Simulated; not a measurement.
```xyz
4
charge 0, multiplicity 1
N     0.0005    0.0009    0.1118
H     0.9415    0.0000   -0.2672
H    -0.4714    0.8133   -0.2679
H    -0.4704   -0.8157   -0.2671
```

Geometry: a fixed input geometry, not necessarily a minimum.

Work out the structure from the coordinates.

Formula NH₃. Its SMILES string is `N`. Coordination: 1 N trigonal pyramidal.

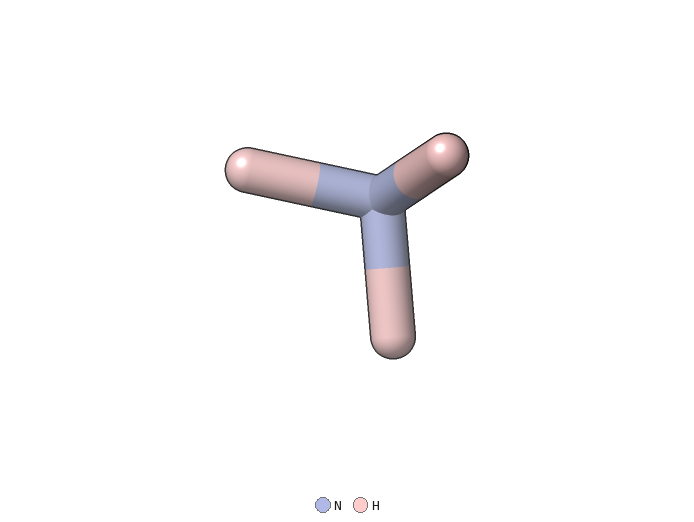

Source: calculation with the program.
